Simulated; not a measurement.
## Al: geometry relaxation

The run: geometry relaxation of Al (Fm-3m, 1 atom in the cell). Method and program: DFT, PBE, PAW with the program's default frozen-core files, scalar-relativistic, no spin polarisation.

The structure was built on a prototype by a generator; it need not be a known phase. It belongs to a series of runs on one base structure; here: bulk cell relaxed. Figures and captions count atoms from 1; the log counts them from 0 in places.

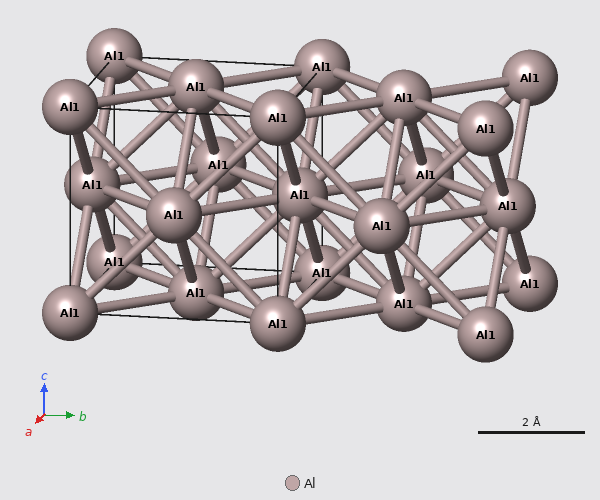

The starting structure (ball-and-stick view of the cell 4 times as large as that of the calculation, set on its symmetry axes, repeated 1 × 2 × 1, seen slightly off an axis; atoms are numbered from 1 in the order of the input).

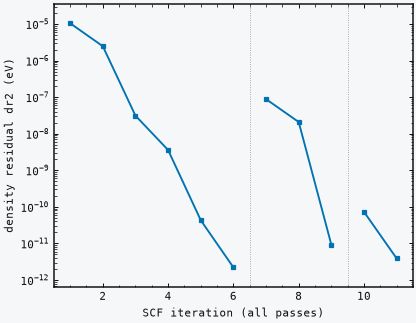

Convergence of the self-consistent field: density residual dr2 against the SCF iteration. The dotted lines part the SCF passes of the relaxation: geometry steps, rejected trials and re-solves on a re-selected basis. The passes take 6, 3 and 2 iterations.

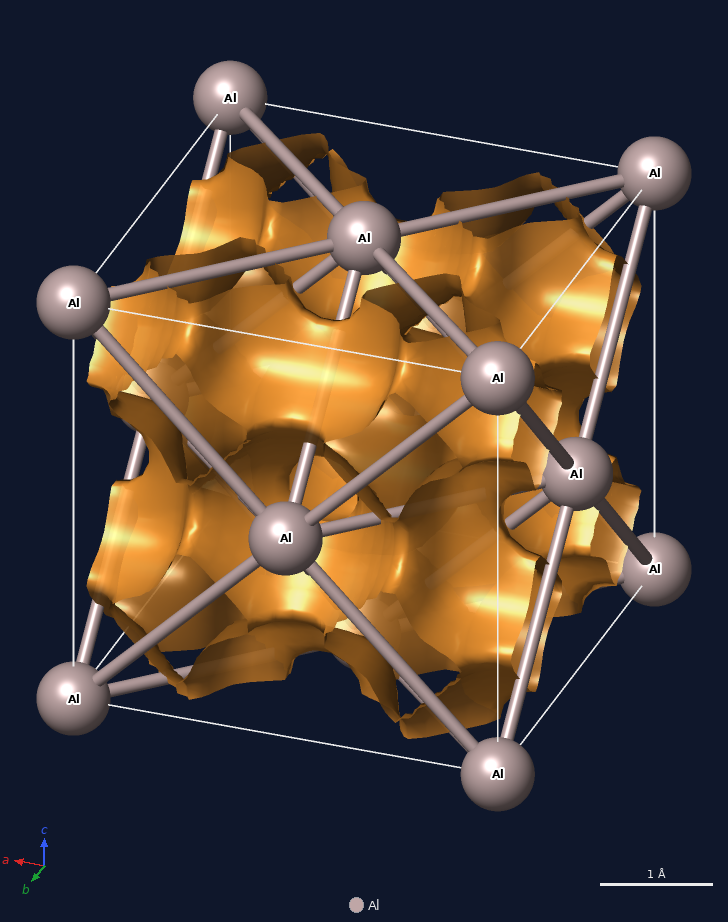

Isosurface of the electron localisation function at 0.55 (orange), seen at an oblique angle. Only the valence region is drawn (cores and ρ < 0.01 e/Å³ removed). Sticks mark near contacts. The outline is the cell set on symmetry axes. Along the contacts the grid gives the following. Al–Al (2.86 Å): the ELF is about 0.60 at the midpoint, which marks metallic bonding. Core electrons are frozen (PAW), so the fields are smoothed inside the atomic spheres.

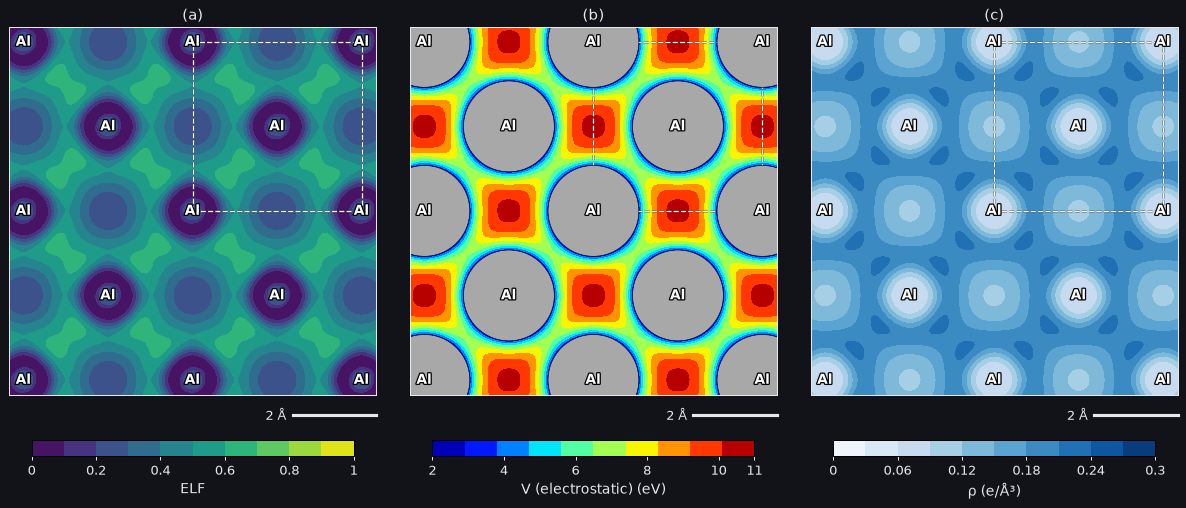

(a) ELF; (b) electrostatic potential (local pseudopotential plus Hartree) felt by an electron; (c) valence pseudo-density on the (010) plane of the conventional cell. Grey discs, where drawn, cover atomic cores. The section cuts through Al sites. Al–Al (2.86 Å): ρ at the midpoint is about 0.2 e/Å³; the ELF is about 0.60 at the midpoint, which marks nearly free electrons, as in a simple metal. Away from the nuclei the density in this plane falls to 0.11 e/Å³ at its lowest. Outside the cores the potential energy rises away from the atoms and is highest about 2.0 Å from the nearest atoms; outside the discs it spans about 8 eV, and its zero is arbitrary.

The input and output of the run follow.

The input:
```yaml
crystal:
  lattice:
    - [0.0, 2.0199666694, 2.0199666694]
    - [2.0199666694, 0.0, 2.0199666694]
    - [2.0199666694, 2.0199666694, 0.0]
  atoms:
    - { symbol: Al, position: [0.0, 0.0, 0.0] }
kpoints:
  mp_grid: { grid: [18, 18, 18] }
scf:
  occupations: { method: fermi_dirac, width: 0.08 }
hamiltonian:
  xc: pbe
  pseudopotentials: { kind: paw }
output:
  forces: true
  stress: true
  write_density: true
  write_potential: true
  elf: true
  volumetric_format: npy
relax:
  f_tol: 0.005
  max_steps: 40
  cell: {}
```

Launch command:
```bash
dft run input.yaml --threads 1 --pin off --max-ram 3584MiB --backend cpu --events-out ev --progress --plain --runs-dir out
```

The program's output:
```
Engine: dft, aarch64-unknown-linux-gnu
Pseudopotentials: kind: paw
Pseudopotential: Al, paw, valence charge 3, recommended cutoff 420 eV (normal), Al.paw
Functional definition: PBE
  parameter kappa = 0.804
  parameter beta = 0.06672455060314922
  exchange = pbe_x(kappa = kappa, mu = beta*pi^2/3)
  correlation = pbe_c(beta = beta)
Crystal: 1 atoms, lattice volume = 16.484 Å³
Basis set: ecut = 420 eV, 331 PW (Γ), exchange–correlation on 40×40×40 points (8 copies of the dense FFT grid, shifted against one another)
Bands: 6, of which v1, the nominal top of the filled ones, is band 2 counted from 1 (1 counted from 0)
Symmetry: 48 space group operations
Space group: Fm-3m (ITA 225), of the structure as read, at distance tolerance 2.5e-5 Å
k-points: 195 of 5832
Non-local potential: Al, projectors of the file, l = 0: 2, l = 1: 2, l = 2: 1
PAW form: soft (Blöchl's): semilocal exchange-correlation on the pseudo side does not see the compensation charge
PAW one-centre angular grid: Al, 110 points (default); XC on 64 Gauss nodes
Initial density: superposition of atomic densities (neutral atoms: chi_scale 0, normalization atom), corrected by the library's trained network
Initial wavefunctions: pseudopotential atomic-orbital guess
Functional: x = pbe(κ = 0.804, μ = 0.2195149727645171), c = pbe(β = 0.06672455060314922)
SCF iter   1: F=—  HF=-537.504926 eV  |F-HF|=—  |Δ(HF+E_count)|=         —  Δρ=4.67e-4  dr2=1.05e-5  ethr=1.77e-3  ⟨swp⟩=4.7  Hψ=10021  notcnv=0
preconditioner: auto → none  [metal: Δε(μ)=0.004 eV  Ē_g=13.193 eV  σ=0.080 eV  W_gap=0.01  n_scr=0 (ndim 8)  ℏωp=15.8 eV  f_vac=0.000  D(μ)=0.47/eV (n_scr^D=0)]
SCF iter   2: F=—  HF=-537.504970 eV  |F-HF|=—  |Δ(HF+E_count)|=   4.39e-5  Δρ=2.36e-4  dr2=2.47e-6  ethr=3.50e-7  ⟨swp⟩=2.0  Hψ=2992  notcnv=0  defer=1
iter 3 did not close the SCF: its close was put off for the readings that it lacked (scf_convergence_deferred on its scf_iter line)
SCF iter   3: F=-537.504981 eV  HF=-537.504981 eV  |F-HF|=5.18e-10  |Δ(HF+E_count)|=   1.07e-5  Δρ=1.46e-5  dr2=3.12e-8  ethr=8.25e-8  ⟨swp⟩=2.0  Hψ=1402  notcnv=0  defer=1
iter 4 did not close the SCF: its close was put off for the readings that it lacked (scf_convergence_deferred on its scf_iter line)
SCF iter   4: F=-537.504981 eV  HF=-537.504981 eV  |F-HF|=7.38e-10  |Δ(HF+E_count)|=  9.30e-10  Δρ=4.56e-6  dr2=3.58e-9  ethr=1.04e-9  ⟨swp⟩=1.0  Hψ=1111  notcnv=0  defer=1
iter 5 did not close the SCF: its close was put off for the readings that it lacked (scf_convergence_deferred on its scf_iter line)
SCF iter   5: F=-537.504981 eV  HF=-537.504981 eV  |F-HF|=1.23e-11  |Δ(HF+E_count)|=  6.60e-10  Δρ=4.75e-7  dr2=4.30e-11  ethr=1.19e-10  ⟨swp⟩=1.0  Hψ=1111  notcnv=0  defer=1
SCF iter   6: F=-537.504981 eV  HF=-537.504981 eV  |F-HF|=6.82e-13  |Δ(HF+E_count)|=  9.09e-12  Δρ=1.07e-7  dr2=2.21e-12  ethr=1.43e-12  ⟨swp⟩=3.0  Hψ=3408  notcnv=0
SCF 1 converged in 6 iterations: F = -537.504981 eV  dr2 = 2.21e-12
  greatest PAW one-centre occupation: 0.446 electrons in one spin orbital (limit 2), on the Al atom at site 0 (counted from 0), in its partial waves of l = 0
relax step   1: F+E_penalty+E_count = -537.50498064 eV  Δ(F+E_penalty+E_count) = +0.000e0 eV  max|allowed force component| = 0.000e0 eV/Å  Δτ_max = 0.0000 Å  P = +0.060 GPa  Ω = 16.484 Å³  (6 SCF iters, accepted)
Crystal: 1 atoms, lattice volume = 16.498 Å³
Initial density: handed on by an earlier stage of this run
Initial wavefunctions: those handed on with the density
iter 1 solved again at ethr=2.68e-9 eV; its pass at ethr=3.10e-3 eV (dr2=8.05e-8 eV) is discarded
SCF iter   1: F=—  HF=-537.504953 eV  |F-HF|=—  |Δ(HF+E_count)|=         —  Δρ=2.31e-5  dr2=8.83e-8  ethr=2.68e-9  ⟨swp⟩=2.6  Hψ=11014  notcnv=0
preconditioner: auto → none  [metal: Δε(μ)=0.005 eV  Ē_g=13.186 eV  σ=0.080 eV  W_gap=0.01  n_scr=0 (ndim 8)  ℏωp=15.8 eV  f_vac=0.000  D(μ)=0.47/eV (n_scr^D=0)]
SCF iter   2: F=—  HF=-537.504977 eV  |F-HF|=—  |Δ(HF+E_count)|=   2.35e-5  Δρ=1.12e-5  dr2=2.09e-8  ethr=2.68e-9  ⟨swp⟩=1.0  Hψ=1170  notcnv=0
SCF iter   3: F=-537.504976 eV  HF=-537.504976 eV  |F-HF|=1.47e-11  |Δ(HF+E_count)|=   2.58e-8  Δρ=3.70e-7  dr2=9.17e-12  ethr=2.99e-10  ⟨swp⟩=5.1  Hψ=3001  notcnv=0
SCF 2 converged in 3 iterations: F = -537.504976 eV  dr2 = 9.17e-12
relax step   2: F+E_penalty+E_count = -537.50497650 eV  Δ(F+E_penalty+E_count) = +4.139e-6 eV  max|allowed force component| = 0.000e0 eV/Å  Δτ_max = 0.0000 Å  P = -0.007 GPa  Ω = 16.498 Å³  energy of the carried Pulay correction = -6.467e-6 eV  (3 SCF iters, accepted)
Initial wavefunctions: pseudopotential atomic-orbital guess (no wavefunctions were taken with the density)
iter 1 solved again at ethr=3.95e-9 eV; its pass at ethr=3.10e-3 eV (dr2=1.18e-7 eV) is discarded
SCF iter   1: F=—  HF=-537.504961 eV  |F-HF|=—  |Δ(HF+E_count)|=         —  Δρ=1.43e-6  dr2=7.28e-11  ethr=3.95e-9  ⟨swp⟩=3.1  Hψ=13673  notcnv=0
SCF iter   2: F=-537.504985 eV  HF=-537.504985 eV  |F-HF|=4.02e-11  |Δ(HF+E_count)|=   2.36e-5  Δρ=4.73e-7  dr2=3.88e-12  ethr=1.00e-12  ⟨swp⟩=3.9  Hψ=5483  notcnv=0
SCF 3 converged in 2 iterations: F = -537.504985 eV  dr2 = 3.88e-12
relax step   3: F+E_penalty+E_count = -537.50498501 eV  Δ(F+E_penalty+E_count) = -8.508e-6 eV  max|allowed force component| = 0.000e0 eV/Å  Δτ_max = 0.0000 Å  P = -0.007 GPa  Ω = 16.498 Å³  stress off target by 6.69e-3 GPa  SCF on the basis re-selected at this cell (its energy is not comparable with the rows above)  (2 SCF iters)
basis re-selected at this cell: Δ(F+E_penalty+E_count) = -8.508e-6 eV, ΔP = +0.001 GPa vs the last step (what re-selecting the basis moved, of the pressure what is left beyond the Pulay correction that the steps carried, after the strain that the cell walked since its last selection, with what the two solves' SCF thresholds leave and, on support functions, any second-order correction that the steps lacked; it is no measure of the basis error at this ecutwfc). This SCF's stress stands 6.69e-3 GPa from its target on what of the cell is left free (relax.cell.stress_tol is 5.00e-2 GPa) and its largest allowed force component is 0.00e0 eV/Å (relax.f_tol is 5.00e-3 eV/Å): within both
SCF converged after 2 iterations
Free energy (F): -537.504985 eV
Harris-Foulkes:  -537.504985 eV  (|F-HF|=4.02e-11)
Internal energy: -537.495391 eV  (E = F + TS)
E sigma→0 (E₀):  -537.500188 eV
Entropy (-TS):   -0.009594 eV (-9.594 meV/atom)
Fermi energy:    7.932487 eV
--- Per-component energies (eV) ---
  E_band       = 10.578049
  E_kinetic    = 22.774981
  E_local      = 9.899494  (includes V_loc(G=0)·N_el)
  E_nonlocal   = 10.310287
  E_hartree    = 0.104362
  E_xc         = -39.731134
  E_vxc        = -28.956607  (∫ρ·V_xc dr)
  E_paw        = -467.335735  (= ΣΔE_a)
  E_vpaw       = -3.658826  (= ΣTr[D̂ρ^β])
  E_aug_tail   = -0.000002  (compensation charges beyond the density's cutoff)
  E_ewald      = -73.517643
  E_smearing   = -0.009594  (= −TS)
  E_closure    = 0.000000  (closes the sum)
  Σ components = -537.504985   (vs F -537.504985, Δ=0.00e0)
--- Forces (eV/Å), atoms counted from 1 ---
  atom   1  Al     0.00000000     0.00000000    -0.00000000
  max |Σ_I F_I| component: 1.75e-32 eV/Å
--- Stress (GPa, compression-positive) ---
       -0.006689       0.000000       0.000000
        0.000000      -0.006689       0.000000
        0.000000       0.000000      -0.006689
  P = ⅓ Tr σ = -0.0067 GPa (-0.067 kbar)
--- Band table (eV; the first three rows and the last of 195) ---
  k-point 0: bands = ["-3.1824", "20.4679", "20.4679", "20.4679", "22.0626", "22.0626"]
  k-point 1: bands = ["-3.0985", "18.9961", "20.1780", "20.1780", "22.4813", "22.4813"]
  k-point 2: bands = ["-2.8472", "16.7953", "19.6866", "19.6866", "22.6821", "23.3294"]
  k-point 194: bands = ["6.6642", "7.5874", "7.9335", "9.2792", "22.3661", "23.7406"]
--- Relaxed structure (2 steps of the walk, 2 accepted, 1 SCFs on fresh bases) ---
  F+E_penalty+E_count = -537.50498501 eV   max|allowed force component| = 0.000e0 eV/Å   (the final SCF, on the basis selected at the relaxed cell)
  cell:  # Å, volume = 16.4982 Å³
    - [-1.146458707401508e-34, 2.020547280996373, 2.020547280996373]
    - [2.020547280996373, -8.466577650363132e-35, 2.020547280996373]
    - [2.020547280996373, 2.020547280996373, -4.645048625691439e-35]
  atoms:
    - { symbol: Al, position: [0.0, 0.0, 0.0] }
```

File rho_z.tsv:
```
# z_ang	rho[e/angstrom^3]
# format = dft-planar-average/11
# lattice	-0.000000000	2.020547281	2.020547281
# lattice	2.020547281	-0.000000000	2.020547281
# lattice	2.020547281	2.020547281	-0.000000000
# sites	1
# site	13	0.000000000	0.000000000	0.000000000
0.000000	1.807049e-1
0.142874	1.808128e-1
0.285749	1.811993e-1
0.428623	1.820305e-1
0.571497	1.832975e-1
0.714371	1.844330e-1
0.857246	1.845480e-1
1.000120	1.832117e-1
1.142994	1.808888e-1
1.285868	1.787010e-1
1.428743	1.778062e-1
1.571617	1.787010e-1
1.714491	1.808888e-1
1.857365	1.832117e-1
2.000240	1.845480e-1
2.143114	1.844330e-1
2.285988	1.832975e-1
2.428863	1.820305e-1
2.571737	1.811993e-1
2.714611	1.808128e-1
```

Trajectory as extended XYZ (Å, eV, eV/Å), 3 frames, from step=1 to step=3:
```
1
Lattice="0.0000 2.0200 2.0200 2.0200 0.0000 2.0200 2.0200 2.0200 0.0000" Properties=species:S:1:pos:R:3:forces:R:3 step=1 energy=-537.50498 pressure_GPa=0.06
Al    0.0000    0.0000    0.0000    0.0000   0.0000   0.0000
1
Lattice="0.0000 2.0205 2.0205 2.0205 0.0000 2.0205 2.0205 2.0205 0.0000" Properties=species:S:1:pos:R:3:forces:R:3 step=2 energy=-537.50498 pressure_GPa=-0.01
Al    0.0000    0.0000    0.0000    0.0000   0.0000   0.0000
1
Lattice="0.0000 2.0205 2.0205 2.0205 0.0000 2.0205 2.0205 2.0205 0.0000" Properties=species:S:1:pos:R:3:forces:R:3 step=3 energy=-537.50499 pressure_GPa=-0.01
Al    0.0000    0.0000    0.0000    0.0000   0.0000   0.0000
```

Summary:

| quantity | value |
| --- | --- |
| outcome | converged |
| space group (tolerance 0.01 Å) | Fm-3m (225) |
| electrons treated | 3 |
| free energy | −537.5050 eV |
| Fermi energy | 7.932 eV |
| pressure | −0.01 GPa |
| final volume | 16.50 Å³ |
| largest force (length of the vector) at the end | under 0.001 eV/Å |
| final cell | a = 2.857 Å, b = 2.857 Å, c = 2.857 Å, α = 60.00°, β = 60.00°, γ = 60.00° |
| hardware | 1 thread of Arm Neoverse V2, 24 GiB of memory available, shared host |
| wall time | 3.2 s |
| peak memory | 0.28 GiB |
